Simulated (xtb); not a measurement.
# GaHClO (SMILES [O][GaH][Cl]): GFN2-xTB

What is the electronic atomisation energy of GaHClO at GFN2-xTB? 

Program for the calculation: xtb 6.7.1.

7 further runs of the same task are left out: 7 set aside as unsound or not needed.

## Step 1: Starting point

The species is GaHClO (4 atoms), meant as a doublet with charge 0. As SMILES, `[O][GaH][Cl]`. The shape is that of a PBE0-D4/def2-TZVP optimisation.

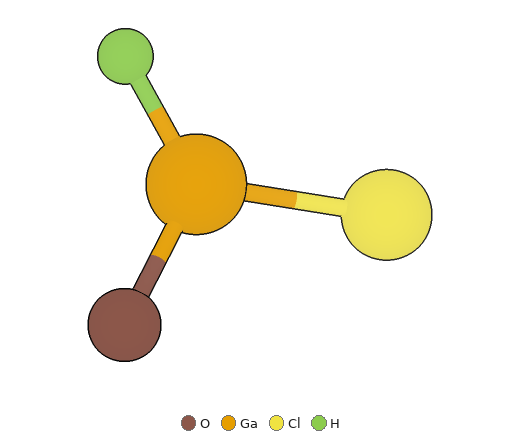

Viewed from a chosen angle; oxygen brown, gallium amber, chlorine yellow, hydrogen green.

## Step 2: Energy and gradient at GFN2-xTB

File start.xyz:

```xyz
4

O     -1.73980    -0.11770    -0.21220
Ga     0.03090     0.14430    -0.06120
Cl     1.05070    -1.55730     0.70880
H      0.71370     1.47050    -0.45570
```

The run is started by

```sh
$ xtb start.xyz --grad -u 1 --json --parallel 1 | tee out.txt
```

The log of the run:

```text
* xtb version 6.7.1
[...]
          :  # basis functions                  25          :
[...]
          :  # electrons                        17          :
[...]
          :  Hamiltonian                  GFN2-xTB          :
[...]
          :  net charge                          0          :
          :  unpaired electrons                  1          :
[...]
   *** convergence criteria satisfied after 19 iterations ***
[...]
         ::                     SUMMARY                     ::
         :::::::::::::::::::::::::::::::::::::::::::::::::::::
         :: total energy             -10.294868702767 Eh    ::
         :: gradient norm              0.042750091901 Eh/a0 ::
         :: HOMO-LUMO gap              4.885031430707 eV    ::
         ::.................................................::
         :: SCC energy               -10.305491634958 Eh    ::
         :: -> isotropic ES            0.033718986734 Eh    ::
         :: -> anisotropic ES          0.002211381647 Eh    ::
         :: -> anisotropic XC         -0.001019032653 Eh    ::
         :: -> dispersion             -0.001795409798 Eh    ::
         :: repulsion energy           0.010622932191 Eh    ::
         :: add. restraining           0.000000000000 Eh    ::
         :: total charge              -0.000000000000 e     ::
         :::::::::::::::::::::::::::::::::::::::::::::::::::::
[...]
         9        1.0901           -0.4650660             -12.6551 (HOMO)
        10                         -0.2855444              -7.7701 (LUMO)
[...]
     #   Z          covCN         q      C6AA      α(0)
     1   8 O        0.755    -0.274    19.356     5.896
     2  31 Ga       2.453     0.124   215.581    32.927
     3  17 Cl       0.791     0.067    97.086    15.073
     4   1 H        0.907     0.083     1.954     2.187
[...]
molecular dipole:
                 x           y           z       tot (Debye)
 q only:        1.152       0.128       0.114
   full:        1.408       0.313       0.082       3.673
molecular quadrupole (traceless):
[...]
          | TOTAL ENERGY              -10.294868702767 Eh   |
          | GRADIENT NORM               0.042750091901 Eh/α |
          | HOMO-LUMO GAP               4.885031430707 eV   |
           -------------------------------------------------
[...]
```

Standard error:

```text
normal termination of xtb
```

Wall time 0.021 s (1 thread of AMD EPYC 9R45 (Zen 5), shared host).

## Step 3: The Cl atom: the energy at GFN2-xTB

File struc.tmol:

```
$coord
      0.000000000000      0.000000000000      0.000000000000  cl
$end
```

The run is started by

```sh
$ xtb struc.tmol --json --gfn2 -u 1 --scc | tee out.txt
```

The log of the run:

```text
* xtb version 6.7.1
[...]
          :  # basis functions                  10          :
[...]
          :  # electrons                         7          :
[...]
          :  Hamiltonian                  GFN2-xTB          :
[...]
          :  net charge                          0          :
          :  unpaired electrons                  1          :
[...]
   *** convergence criteria satisfied after 3 iterations ***
[...]
         ::                     SUMMARY                     ::
         :::::::::::::::::::::::::::::::::::::::::::::::::::::
         :: total energy              -4.482525134961 Eh    ::
         :: gradient norm              0.000000000000 Eh/a0 ::
         :: HOMO-LUMO gap             12.433420000000 eV    ::
         ::.................................................::
         :: SCC energy                -4.482525134961 Eh    ::
         :: -> isotropic ES            0.000000000000 Eh    ::
         :: -> anisotropic ES          0.000000000000 Eh    ::
         :: -> anisotropic XC          0.000000000000 Eh    ::
         :: -> dispersion              0.000000000000 Eh    ::
         :: repulsion energy           0.000000000000 Eh    ::
         :: add. restraining           0.000000000000 Eh    ::
         :: total charge               0.000000000000 e     ::
         :::::::::::::::::::::::::::::::::::::::::::::::::::::
[...]
         4        1.6667           -0.4657520             -12.6738 (HOMO)
         5                         -0.0088323              -0.2403 (LUMO)
[...]
     #   Z          covCN         q      C6AA      α(0)
     1  17 cl       0.000     0.000    92.710    14.654
 Mol. C6AA /au·bohr⁶  :         92.710205
 Mol. C8AA /au·bohr⁸  :       3868.199895
 Mol. α(0) /au        :         14.653772
[...]
molecular dipole:
                 x           y           z       tot (Debye)
 q only:        0.000       0.000       0.000
   full:        0.000       0.000       0.000       0.000
molecular quadrupole (traceless):
[...]
          | TOTAL ENERGY               -4.482525134961 Eh   |
          | GRADIENT NORM               0.000000000000 Eh/α |
          | HOMO-LUMO GAP              12.433420000000 eV   |
           -------------------------------------------------
[...]
```

Standard error:

```text
normal termination of xtb
```

It took 0.021 s on 1 thread of AMD EPYC 9R45 (Zen 5), shared host.

## Step 4: The Ga atom: the energy at GFN2-xTB

File mol.xyz:

```xyz
1
Ga
Ga     0.00000     0.00000     0.00000
```

The run is started by

```sh
$ xtb mol.xyz -u 1 --sp --parallel 1 | tee mol.out
```

The log of the run:

```text
* xtb version 6.7.1
[...]
          :  # basis functions                  10          :
[...]
          :  # electrons                         3          :
[...]
          :  Hamiltonian                  GFN2-xTB          :
[...]
          :  net charge                          0          :
          :  unpaired electrons                  1          :
[...]
   *** convergence criteria satisfied after 3 iterations ***
[...]
         ::                     SUMMARY                     ::
         :::::::::::::::::::::::::::::::::::::::::::::::::::::
         :: total energy              -1.081111835714 Eh    ::
         :: gradient norm              0.000000000000 Eh/a0 ::
         :: HOMO-LUMO gap              0.000000000000 eV    ::
         ::.................................................::
         :: SCC energy                -1.081111835714 Eh    ::
         :: -> isotropic ES            0.000000000000 Eh    ::
         :: -> anisotropic ES          0.000000000000 Eh    ::
         :: -> anisotropic XC          0.000000000000 Eh    ::
         :: -> dispersion              0.000000000000 Eh    ::
         :: repulsion energy           0.000000000000 Eh    ::
         :: add. restraining           0.000000000000 Eh    ::
         :: total charge              -0.000000000000 e     ::
         :::::::::::::::::::::::::::::::::::::::::::::::::::::
[...]
         2        0.3333           -0.1642648              -4.4699 (HOMO)
         3        0.3333           -0.1642648              -4.4699 (LUMO)
[...]
     #   Z          covCN         q      C6AA      α(0)
     1  31 Ga       0.000    -0.000   493.372    56.251
 Mol. C6AA /au·bohr⁶  :        493.371581
 Mol. C8AA /au·bohr⁸  :      55463.931982
 Mol. α(0) /au        :         56.251410
[...]
molecular dipole:
                 x           y           z       tot (Debye)
 q only:        0.000       0.000       0.000
   full:        0.000       0.000       0.000       0.000
molecular quadrupole (traceless):
[...]
          | TOTAL ENERGY               -1.081111835714 Eh   |
          | GRADIENT NORM               0.000000000000 Eh/α |
          | HOMO-LUMO GAP               0.000000000000 eV   |
           -------------------------------------------------
[...]
```

Standard error:

```text
normal termination of xtb
```

Wall time 0.021 s (1 thread of AMD EPYC 9R45 (Zen 5), shared host).

## Step 5: The H atom: the energy at GFN2-xTB

File coord:

```
$coord angs
     0.0000000     0.0000000     0.0000000  H
$end
```

Run the same way, it converges to -0.39348 Eh (log not shown).

## Step 6: The O atom: a single-point energy at GFN2-xTB

File in.coord:

```
$coord angs
     0.0000000     0.0000000     0.0000000  O
$end
```

The run is started by

```sh
$ xtb in.coord --json --gfn 2 --uhf 2 > in.out 2> xtb.err
```

The log of the run:

```text
* xtb version 6.7.1
[...]
          :  # basis functions                   4          :
[...]
          :  # electrons                         6          :
[...]
          :  Hamiltonian                  GFN2-xTB          :
[...]
          :  net charge                          0          :
          :  unpaired electrons                  2          :
[...]
   *** convergence criteria satisfied after 3 iterations ***
[...]
         ::                     SUMMARY                     ::
         :::::::::::::::::::::::::::::::::::::::::::::::::::::
         :: total energy              -3.767606950376 Eh    ::
         :: gradient norm              0.000000000000 Eh/a0 ::
         :: HOMO-LUMO gap              0.000000000000 eV    ::
         ::.................................................::
         :: SCC energy                -3.767606950376 Eh    ::
         :: -> isotropic ES            0.000000000000 Eh    ::
         :: -> anisotropic ES          0.000000000000 Eh    ::
         :: -> anisotropic XC          0.000000000000 Eh    ::
         :: -> dispersion              0.000000000000 Eh    ::
         :: repulsion energy           0.000000000000 Eh    ::
         :: add. restraining           0.000000000000 Eh    ::
         :: total charge              -0.000000000000 e     ::
         :::::::::::::::::::::::::::::::::::::::::::::::::::::
[...]
         4        1.3333           -0.5697291             -15.5031 (HOMO)
      -------------------------------------------------------------
[...]
     #   Z          covCN         q      C6AA      α(0)
     1   8 O        0.000    -0.000    15.568     5.197
 Mol. C6AA /au·bohr⁶  :         15.568032
 Mol. C8AA /au·bohr⁸  :        314.171359
 Mol. α(0) /au        :          5.196904
[...]
molecular dipole:
                 x           y           z       tot (Debye)
 q only:        0.000       0.000       0.000
   full:        0.000       0.000       0.000       0.000
molecular quadrupole (traceless):
[...]
          | TOTAL ENERGY               -3.767606950376 Eh   |
          | GRADIENT NORM               0.000000000000 Eh/α |
          | HOMO-LUMO GAP              15.503117000000 eV   |
           -------------------------------------------------
[...]
```

Standard error:

```text
normal termination of xtb
```

It took 0.017 s on 1 thread of AMD EPYC 9R45 (Zen 5), shared host.

## Step 7: What came out

Level: GFN2-xTB.

| quantity | value |
| --- | --- |
| molecule: total energy | -10.29487 Eh |
| molecule: dipole moment | 3.67 D |
| molecule: HOMO energy (partly filled) | -12.66 eV |
| molecule: LUMO energy | -7.77 eV |
| molecule: dispersion energy | -4.71 kJ/mol |
| molecule: largest force on an atom | 1.638 eV/Å |
| molecule: mean polarisability (D4 model) | 56.1 bohr³ |
| Cl atom: total energy | -4.48253 Eh |
| Cl atom: dipole moment | 0.00 D |
| Cl atom: HOMO energy (partly filled) | -12.67 eV |
| Cl atom: LUMO energy | -0.24 eV |
| Cl atom: mean polarisability (D4 model) | 14.7 bohr³ |
| Ga atom: total energy | -1.08111 Eh |
| Ga atom: dipole moment | 0.00 D |
| Ga atom: HOMO energy (partly filled) | -4.47 eV |
| Ga atom: LUMO energy | -4.47 eV |
| Ga atom: mean polarisability (D4 model) | 56.3 bohr³ |
| H atom: total energy | -0.39348 Eh |
| H atom: dipole moment | 0.00 D |
| H atom: HOMO energy (partly filled) | -10.71 eV |
| H atom: mean polarisability (D4 model) | 5.0 bohr³ |
| O atom: total energy | -3.76761 Eh |
| O atom: dipole moment | 0.00 D |
| O atom: HOMO energy (partly filled) | -15.50 eV |
| O atom: mean polarisability (D4 model) | 5.2 bohr³ |
| electronic atomisation energy | 15.514 eV |

What this shows: The method runs without spin polarisation, so open shells lack the exchange term that lowers high spin: such energies come out too high. The largest force (molecule) is 1.64 eV/Å: the shape isn't a stationary point for this species at this level. Taking the molecule apart into free atoms costs 15.51 eV (1497 kJ/mol), before zero-point energy and without spin-orbit coupling. Tight-binding and semi-empirical models aren't fitted to free atoms, so this value can be far from the true one. Mulliken charges (molecule) run from -0.27 on O1 to +0.12 on Ga2.
